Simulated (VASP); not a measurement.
# From one sheet to two: GaS monolayer, part 2 of 5

What are the lattice, gap and band positions of GaS monolayer, and what does a second sheet change?

VASP 6.6.1, plane waves and PAW; the level of theory is named at each step.

So far, gap on the k-mesh (eV): step 2 (relaxing the monolayer) 2.53.

### Step 3. A second relaxation

Level of this step: optB86b-vdW; plane waves and PAW (Ga, S) (VASP).

The plane waves were chosen for the start cell, so the relaxation is repeated from its end.

The input, INCAR:

```
SYSTEM = GaS
PREC = Normal
ENCUT = 350
EDIFF = 1E-06
NELM = 120
ISMEAR = 0
SIGMA = 0.03
LREAL = .FALSE.
ALGO = Normal
GGA = MK
AGGAC = 0
LUSE_VDW = .TRUE.
PARAM1 = 0.1234
PARAM2 = 1
LASPH = .TRUE.
NBANDS = 15
LORBIT = 11
LWAVE = .FALSE.
LCHARG = .FALSE.
KPAR = 4
IBRION = 2
NSW = 30
ISIF = 3
EDIFFG = -0.015
POTIM = 0.4
IDIPOL = 3
LDIPOL = .TRUE.
DIPOL = 0.5 0.5 0.5
LATTICE_CONSTRAINTS = .TRUE. .TRUE. .FALSE.
```

The input, POSCAR:

```
GaS
1.0
    3.6134940726      0.0000000000      0.0000000000
   -1.8067470363      3.1293776633      0.0000000000
    0.0000000000      0.0000000000     22.0000000000
Ga S
2 2
Direct
    0.3333333333      0.6666666667      0.4440028664
    0.3333333333      0.6666666667      0.5559971336
    0.6666666667      0.3333333333      0.3936283777
    0.6666666667      0.3333333333      0.6063716223
```

The input, KPOINTS:

```
Automatic mesh
0
Gamma
12 12 1
0 0 0
```

PAW data sets: Ga and S (PBE family, release 64).

Run with:

```sh
$ mpirun -np 4 vasp_std
```

What it wrote:

```text
[banner, memory and clock lines left out]
running    4 mpi-ranks, on    1 nodes
 distrk:  each k-point on    1 cores,    4 groups
 distr:  one band on    1 cores,    1 groups

 POSCAR found type information on POSCAR GaS
 POSCAR found :  2 types and       4 ions
 [... a notice as in an earlier step ...]

 [... a notice as in an earlier step ...]

 LDA part: xc-table for (Slater+PW92), standard interpolation
 POSCAR, INCAR and KPOINTS ok, starting setup
 FFT: planning ... GRIDC
 FFT: planning ... GRID_SOFT
 FFT: planning ... GRID
 WAVECAR not read
 entering main loop
       N       E                     dE             d eps       ncg     rms          rms(c)
DAV:   1     0.107552841259E+03    0.10755E+03   -0.47575E+03   570   0.627E+02
DAV:   2     0.163095679123E+01   -0.10592E+03   -0.10093E+03   900   0.141E+02
DAV:   3    -0.113762534377E+02   -0.13007E+02   -0.12895E+02   759   0.569E+01
DAV:   4    -0.117210476627E+02   -0.34479E+00   -0.34398E+00   790   0.112E+01
DAV:   5    -0.117300708932E+02   -0.90232E-02   -0.90219E-02   761   0.180E+00    0.889E+00
DAV:   6    -0.112659132403E+02    0.46416E+00   -0.81596E-01   738   0.472E+00    0.599E+00
DAV:   7    -0.112143064534E+02    0.51607E-01   -0.39958E-01   731   0.323E+00    0.109E+00
DAV:   8    -0.112066318998E+02    0.76746E-02   -0.37499E-02   787   0.111E+00    0.551E-01
DAV:   9    -0.112065843204E+02    0.47579E-04   -0.47714E-03   773   0.435E-01    0.167E-01
DAV:  10    -0.112062876175E+02    0.29670E-03   -0.59057E-04   801   0.143E-01    0.118E-01
DAV:  11    -0.112060912998E+02    0.19632E-03   -0.19444E-04   766   0.850E-02    0.215E-02
DAV:  12    -0.112060297926E+02    0.61507E-04   -0.10684E-05   780   0.188E-02    0.235E-02
DAV:  13    -0.112059221290E+02    0.10766E-03   -0.21151E-05   717   0.226E-02    0.599E-03
DAV:  14    -0.112059279913E+02   -0.58624E-05   -0.56040E-06   598   0.116E-02    0.661E-03
DAV:  15    -0.112060359965E+02   -0.10801E-03   -0.46013E-05   661   0.216E-02    0.575E-03
DAV:  16    -0.112060468592E+02   -0.10863E-04   -0.48566E-06   735   0.741E-03    0.378E-03
DAV:  17    -0.112060512721E+02   -0.44128E-05   -0.74069E-07   621   0.459E-03    0.152E-03
DAV:  18    -0.112060531811E+02   -0.19090E-05   -0.19295E-07   495   0.283E-03    0.958E-04
DAV:  19    -0.112060536692E+02   -0.48810E-06   -0.40470E-07   530   0.269E-03
   1 F= -.11206054E+02 E0= -.11206054E+02  d E =-.112061E+02
 curvature:   0.00 expect dE= 0.000E+00 dE for cont linesearch  0.000E+00
 trial: gam= 0.00000 g(F)=  0.622E-05 g(S)=  0.436E-04 ort = 0.000E+00 (trialstep = 0.100E+01)
 search vector abs. value=  0.498E-04
 reached required accuracy - stopping structural energy minimisation
```

It took 87 s on 4 MPI ranks of AMD EPYC 7R43, shared host; peak memory 1.5 GiB; 5.7 min of CPU time.

Parts of OUTCAR (step 3):

```text
  LATTYP: Found a hexagonal cell.
 ALAT       =     3.6134940726
 C/A-ratio  =     6.0882900478

The static configuration has the point symmetry D_3h.

 Found     19 irreducible k-points:

   ENCUT  =  350.0 eV  25.72 Ry    5.07 a.u.   5.51  5.51 33.56*2*pi/ulx,y,z

   NELECT =      18.0000    total number of electrons

 dipolmoment           0.000000      0.000000      0.000000 electrons x Angstroem

 E-fermi :  -3.3933

 k-point     1 :       0.0000    0.0000    0.0000
  band No.  band energies     occupation
    ...
      5      -4.3121      2.00000
      6      -4.3121      2.00000
      7      -4.2218      2.00000
      8      -4.2218      2.00000
      9      -3.6683      2.00000
     10      -1.0242      0.00000
     11       0.1350      0.00000
     12       1.8626      0.00000
     13       1.8712      0.00000
     14       1.8712      0.00000
    ...

 k-point     2 :       0.0833   -0.0000    0.0000
  band No.  band energies     occupation
    ...
      5      -4.8104      2.00000
      6      -4.6938      2.00000
      7      -4.4201      2.00000
      8      -4.3178      2.00000
      9      -3.5965      2.00000
     10      -0.6372      0.00000
     11       0.5088      0.00000
     12       1.4893      0.00000
     13       1.9732      0.00000
     14       1.9939      0.00000
    ...

Total vdW correction in eV:      3.4698492

  Total       -0.0475079     -0.0475079      0.0133214      0.0000000      0.0000000      0.0000000
  in kB       -0.3059627     -0.3059627      0.0857931      0.0000000      0.0000000      0.0000000
  external PRESSURE =      -0.1753774 kB  Pullay stress =       0.0000000 kB

 POSITION                                       TOTAL-FORCE (eV/Angst)
 -----------------------------------------------------------------------------------
     -0.00000      2.08625      9.76806        -0.000000      0.000000     -0.008818
     -0.00000      2.08625     12.23194        -0.000000      0.000000      0.008818
      1.80675      1.04313      8.65982         0.000000     -0.000000     -0.001662
      1.80675      1.04313     13.34018         0.000000     -0.000000      0.001662
 -----------------------------------------------------------------------------------
    total drift:                                0.000001     -0.000001      0.000000

  FREE ENERGIE OF THE ION-ELECTRON SYSTEM (eV)
  ---------------------------------------------------
  free  energy   TOTEN  =       -11.2060536692 eV

  energy  without entropy=      -11.2060536692  energy(sigma->0) =      -11.20605367

Total vdW correction in eV:      3.4698488

 vacuum level on the upper side and lower side of the slab         2.243         2.243

[... 6 parts as in an earlier step ...]

[... 7 further parts left out ...]
```

Little changed from the start: no atom moved by 0.005 Å and no cell edge by 0.1 %.

This step gave:

```
electronic cycles : 19
Fermi energy      : -3.393 eV
```

The start already met the threshold, so nothing moved.

### Step 4. Potential and states of the slab

A static run writes the electrostatic potential without exchange and correlation (LVHAR), which is flat in the vacuum and gives the level to count from. The dipole correction cancels the field that unlike faces would set up across the vacuum.

The input, INCAR:

```
SYSTEM = GaS
PREC = Normal
ENCUT = 350
EDIFF = 1E-06
NELM = 120
ISMEAR = 0
SIGMA = 0.03
LREAL = .FALSE.
ALGO = Fast
GGA = MK
AGGAC = 0
LUSE_VDW = .TRUE.
PARAM1 = 0.1234
PARAM2 = 1
LASPH = .TRUE.
NBANDS = 15
LORBIT = 11
LWAVE = .FALSE.
LCHARG = .TRUE.
IDIPOL = 3
LDIPOL = .TRUE.
DIPOL = 0.5 0.5 0.5
LVHAR = .TRUE.
LVACPOTAV = .TRUE.
NEDOS = 1500
LELF = .TRUE.
```

POSCAR is that of step 3.

KPOINTS is that of step 3.

The input, KPOINTS_OPT:

```
Line mode
14
Line-mode
Reciprocal
  0.00000000   0.00000000   0.00000000 GAMMA
  0.50000000   0.00000000   0.00000000 M

  0.50000000   0.00000000   0.00000000 M
  0.33333333   0.33333333   0.00000000 K

  0.33333333   0.33333333   0.00000000 K
  0.00000000   0.00000000   0.00000000 GAMMA
```

Run with:

```sh
$ mpirun -np 4 vasp_std
```

What it wrote:

```text
[banner, memory and clock lines left out]
running    4 mpi-ranks, on    1 nodes
 distrk:  each k-point on    4 cores,    1 groups
 distr:  one band on    1 cores,    4 groups

 POSCAR found type information on POSCAR GaS
 POSCAR found :  2 types and       4 ions
 [... a notice as in an earlier step ...]

 [... a notice as in an earlier step ...]

 LDA part: xc-table for (Slater+PW92), standard interpolation
|                                                                             |
|           W    W    AA    RRRRR   N    N  II  N    N   GGGG   !!!           |
|           W    W   A  A   R    R  NN   N  II  NN   N  G    G  !!!           |
|           W    W  A    A  R    R  N N  N  II  N N  N  G       !!!           |
|           W WW W  AAAAAA  RRRRR   N  N N  II  N  N N  G  GGG   !            |
|           WW  WW  A    A  R   R   N   NN  II  N   NN  G    G                |
|           W    W  A    A  R    R  N    N  II  N    N   GGGG   !!!           |
|                                                                             |
|     The number of bands has been changed from the values supplied in        |
|     The orbitals not found in the WAVECAR file will be initialized with     |
|     random numbers, which is usually adequate. For correlated               |
|     calculations, however, you should redo the groundstate calculation.     |
|     I found NBANDS = 15. Now, NBANDS = 16.                                  |
|                                                                             |

 POSCAR, INCAR and KPOINTS ok, starting setup
 FFT: planning ... GRIDC
 FFT: planning ... GRID_SOFT
 FFT: planning ... GRID
 WAVECAR not read
 entering main loop
       N       E                     dE             d eps       ncg     rms          rms(c)
DAV:   1     0.107292802814E+03    0.10729E+03   -0.47262E+03   608   0.591E+02
DAV:   2     0.169131969832E+01   -0.10560E+03   -0.98000E+02   880   0.134E+02
DAV:   3    -0.113933842683E+02   -0.13085E+02   -0.12948E+02   816   0.538E+01
DAV:   4    -0.117219631589E+02   -0.32858E+00   -0.32776E+00   848   0.103E+01
DAV:   5    -0.117301045753E+02   -0.81414E-02   -0.81405E-02   832   0.163E+00    0.889E+00
RMM:   6    -0.112648159661E+02    0.46529E+00   -0.65250E-01   669   0.344E+00    0.593E+00
RMM:   7    -0.112261338050E+02    0.38682E-01   -0.50030E-01   685   0.322E+00    0.131E+00
RMM:   8    -0.112069052273E+02    0.19229E-01   -0.55185E-02   697   0.129E+00    0.226E-01
RMM:   9    -0.112063857454E+02    0.51948E-03   -0.56800E-03   763   0.507E-01    0.905E-02
RMM:  10    -0.112061993676E+02    0.18638E-03   -0.11007E-03   823   0.210E-01    0.376E-02
RMM:  11    -0.112060713317E+02    0.12804E-03   -0.25844E-04   838   0.961E-02    0.321E-02
RMM:  12    -0.112059783439E+02    0.92988E-04   -0.61198E-05   784   0.461E-02    0.690E-03
RMM:  13    -0.112059191530E+02    0.59191E-04   -0.30752E-05   766   0.288E-02    0.134E-02
RMM:  14    -0.112059747363E+02   -0.55583E-04   -0.22710E-05   732   0.216E-02    0.493E-03
RMM:  15    -0.112060322022E+02   -0.57466E-04   -0.20271E-05   757   0.152E-02    0.135E-03
RMM:  16    -0.112060508347E+02   -0.18633E-04   -0.88382E-06   723   0.944E-03    0.946E-04
RMM:  17    -0.112060534808E+02   -0.26461E-05   -0.76883E-07   594   0.424E-03    0.113E-03
RMM:  18    -0.112060548157E+02   -0.13349E-05   -0.36675E-07   554   0.312E-03    0.563E-04
RMM:  19    -0.112060528729E+02    0.19428E-05   -0.63523E-07   568   0.236E-03    0.538E-04
RMM:  20    -0.112060536068E+02   -0.73390E-06   -0.85678E-08   459   0.160E-03
|                                                                             |
|           W    W    AA    RRRRR   N    N  II  N    N   GGGG   !!!           |
|           W    W   A  A   R    R  NN   N  II  NN   N  G    G  !!!           |
|           W    W  A    A  R    R  N N  N  II  N N  N  G       !!!           |
|           W WW W  AAAAAA  RRRRR   N  N N  II  N  N N  G  GGG   !            |
|           WW  WW  A    A  R   R   N   NN  II  N   NN  G    G                |
|           W    W  A    A  R    R  N    N  II  N    N   GGGG   !!!           |
|                                                                             |
|     Did not find any points to average over, which means that no vacuum     |
|     field-free region was found. Please increase the size of  your cell     |
|     in the dimension of the dipole correction to obtain accurate            |
|     workfunction values.                                                    |
|                                                                             |

   1 F= -.11206054E+02 E0= -.11206054E+02  d E =-.841319E-11
 Start KPOINTS_OPT (optional k-point list driver)
k-point batch [1-19\42]
       N       E                     dE             ncg
DAV:   1    -0.774773358425E+03   -0.61562E+04      608
DAV:   2    -0.262873509663E+04   -0.18540E+04      904
DAV:   3    -0.285407481559E+04   -0.22534E+03      808
DAV:   4    -0.285957196917E+04   -0.54972E+01      808
DAV:   5    -0.285972524083E+04   -0.15327E+00      864
DAV:   6    -0.285973171686E+04   -0.64760E-02      840
DAV:   7    -0.285973197997E+04   -0.26310E-03      896
DAV:   8    -0.285973199446E+04   -0.14493E-04      760
DAV:   9    -0.285973199518E+04   -0.71711E-06      664
[...]
k-point batch [39-42\42]
       N       E                     dE             ncg
DAV:   1     0.612143290906E+04   -0.24478E+03      136
DAV:   2     0.578777887065E+04   -0.33365E+03      200
DAV:   3     0.573948533546E+04   -0.48294E+02      176
DAV:   4     0.573855110691E+04   -0.93423E+00      200
DAV:   5     0.573853029271E+04   -0.20814E-01      160
DAV:   6     0.573852887106E+04   -0.14217E-02      224
DAV:   7     0.573852886551E+04   -0.55415E-05      168
DAV:   8     0.573852886539E+04   -0.12157E-06      152
```

It took 51 s on 4 MPI ranks; peak memory 0.84 GiB.

From OUTCAR (step 4):

```text
The static configuration has the point symmetry D_3h.

 Found     19 irreducible k-points:

   k-points           NKPTS =     19   k-points in BZ     NKDIM =     19   number of bands    NBANDS=     16

   NELECT =      18.0000    total number of electrons

 E-fermi :  -3.4253

 k-point     1 :       0.0000    0.0000    0.0000
  band No.  band energies     occupation
    ...
      5      -4.3119      2.00000
      6      -4.3119      2.00000
      7      -4.2215      2.00000
      8      -4.2215      2.00000
      9      -3.6680      2.00000
     10      -1.0239      0.00000
     11       0.1352      0.00000
     12       1.8714      0.00000
     13       1.8714      0.00000
     14       1.8862      0.00000
    ...

 k-point     2 :       0.0833   -0.0000    0.0000
  band No.  band energies     occupation
    ...
      5      -4.8101      2.00000
      6      -4.6935      2.00000
      7      -4.4199      2.00000
      8      -4.3176      2.00000
      9      -3.5962      2.00000
     10      -0.6370      0.00000
     11       0.5090      0.00000
     12       1.4904      0.00000
     13       1.9844      0.00000
     14       1.9942      0.00000
    ...

Total vdW correction in eV:      3.4698512

  Total       -0.0474848     -0.0474848      0.0135222      0.0000000      0.0000000     -0.0000000
  in kB       -0.3058136     -0.3058136      0.0870860      0.0000000      0.0000000     -0.0000000
  external PRESSURE =      -0.1748471 kB  Pullay stress =       0.0000000 kB

 POSITION                                       TOTAL-FORCE (eV/Angst)
 -----------------------------------------------------------------------------------
     -0.00000      2.08625      9.76806         0.000000     -0.000000     -0.008827
     -0.00000      2.08625     12.23194         0.000000     -0.000000      0.008827
      1.80675      1.04313      8.65982         0.000000      0.000000     -0.001391
      1.80675      1.04313     13.34018        -0.000000      0.000000      0.001391
 -----------------------------------------------------------------------------------
    total drift:                                0.000000     -0.000000      0.000000

  FREE ENERGIE OF THE ION-ELECTRON SYSTEM (eV)
  ---------------------------------------------------
  free  energy   TOTEN  =       -11.2060536068 eV

  energy  without entropy=      -11.2060536068  energy(sigma->0) =      -11.20605361

Total vdW correction in eV:      3.4698475

 vacuum level on the upper side and lower side of the slab         2.908         2.908

[... 9 parts as in an earlier step ...]

[... 5 further parts left out ...]
```

This step gave:

| Quantity | Value |
| --- | --- |
| electronic cycles | 20 |
| Fermi energy | -3.425 eV |
| least gap on mesh and path | 2.527 eV |
| least direct gap on mesh and path | 2.644 eV |
| vacuum levels | 2.908, 2.908 eV |
| ionisation potentials of the upper and lower face | 6.459, 6.459 eV |
| electron affinities of the upper and lower face | 3.932, 3.932 eV |

Electronic bands along the path, in eV, zero at the valence-band top; v1 is the highest filled band, c1 the lowest empty one:

| point | v4 | v3 | v2 | v1 | c1 | c2 | c3 | c4 |
| --- | --- | --- | --- | --- | --- | --- | --- | --- |
| Γ | -0.76 | -0.67 | -0.67 | -0.12 | 2.53 | 3.69 | 5.42 | 5.42 |
| M | -2.01 | -1.81 | -1.76 | -1.16 | 2.55 | 2.76 | 4.67 | 4.89 |
| K | -3.60 | -2.11 | -1.49 | -1.31 | 2.73 | 3.80 | 4.93 | 5.78 |
| Γ | -0.76 | -0.67 | -0.67 | -0.12 | 2.53 | 3.69 | 5.42 | 5.42 |

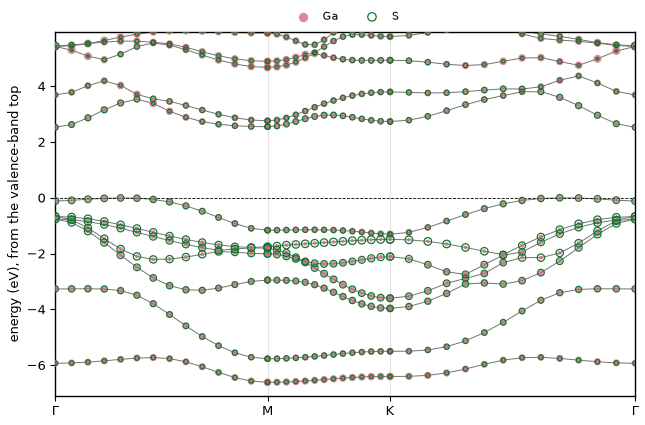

Electronic bands along the path; dots are coloured as in the legend, and their area grows with the weight.

Zero at the Fermi level. Planar average of the electrostatic potential against height:

| height (Å) | planar average of the electrostatic potential (eV) |
| --- | --- |
| 0 | 6.33 |
| 1 | 6.33 |
| 2 | 6.33 |
| 3 | 6.33 |
| 4 | 6.33 |
| 5 | 6.33 |
| 6 | 6.32 |
| 7 | 6.07 |
| 8 | 0.655 |
| 9 | -10.1 |
| 10 | -1.09 |
| 11 | 2.91 |
| 12 | -1.09 |
| 13 | -10.1 |
| 14 | 0.655 |
| 15 | 6.07 |
| 16 | 6.32 |
| 17 | 6.33 |
| 18 | 6.33 |
| 19 | 6.33 |
| 20 | 6.33 |
| 21 | 6.33 |

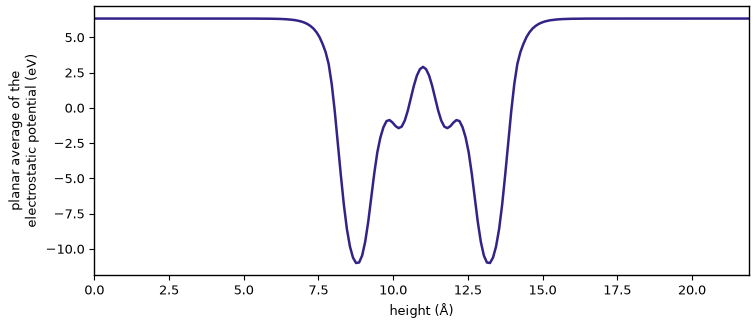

Planar average of the electrostatic potential, plotted against height.

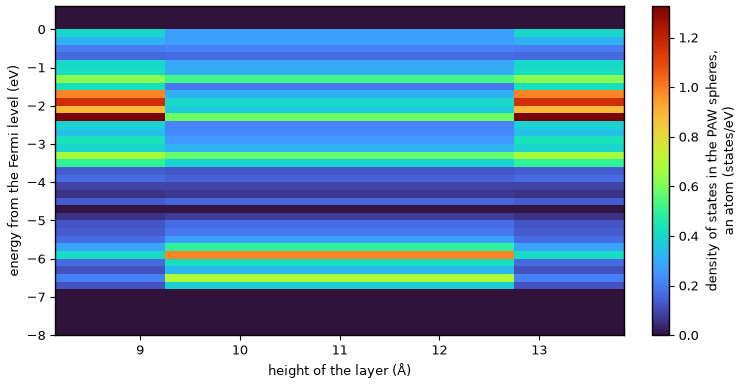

Density of states in the PAW spheres, an atom over height of the layer and energy from the Fermi level.

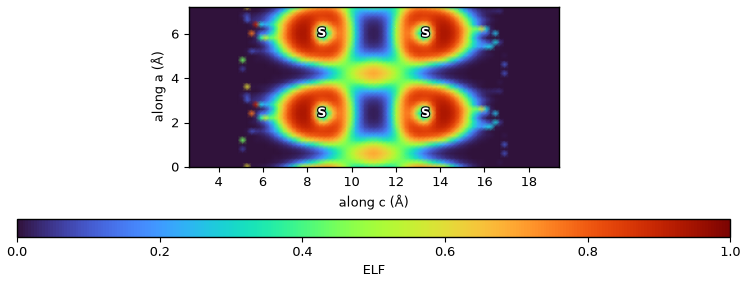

ELF in the ca plane at fractional y = 0.333, with atoms of S within 0.2 Å of it. It is the smooth field of the valence electrons, not physical close to the nuclei. The far vacuum is left out of the map.

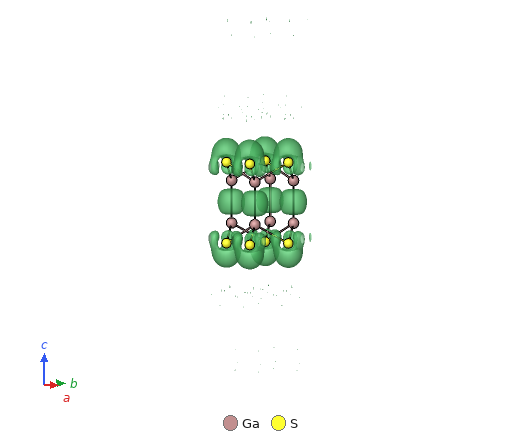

Surface of ELF = 0.85. 2×2×1 cells are drawn.

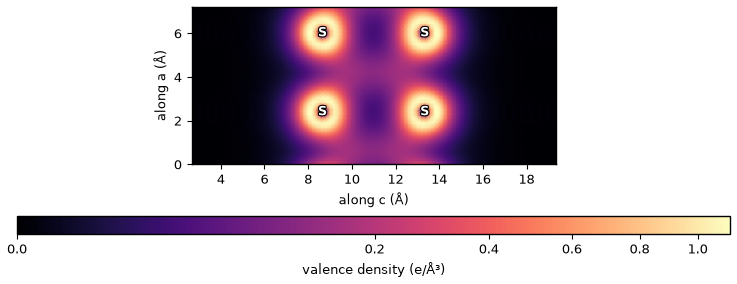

Valence density in the ca plane at fractional y = 0.333, with atoms of S within 0.2 Å of it. It is the smooth field of the valence electrons, not physical close to the nuclei. The colour scale is stretched toward low values. The far vacuum is left out of the map.

The map of layer states is cut here 0.5 eV above the Fermi level, so it leaves out the states above that.

The vacuum level lies 6.46 eV above the highest filled level at the upper face; both faces agree, as the slab has next to no dipole.

The program found no field-free point at its default tolerance, but its printed level agrees with the flat part of the planar average.

(Continued in part 3 of 5.)

[Lines on the potential files, build, host, timing and source positions are cut from VASP's logs without a mark.]

[Logs are printed without paths, hosts, clocks, repeated set-up lines and the standing remarks that a program may print on its own settings, such as how far it seeks lower states.]

[Hosts, paths, dates, database ids (printed as entryN), source tags and the programs' standing remarks are cut or masked in the printed files.]

[Runs that stopped without an error message from VASP are left out.]

[In band tables of VASP the shares of atoms and orbitals are scaled to a sum of 1 inside the atoms' spheres.]
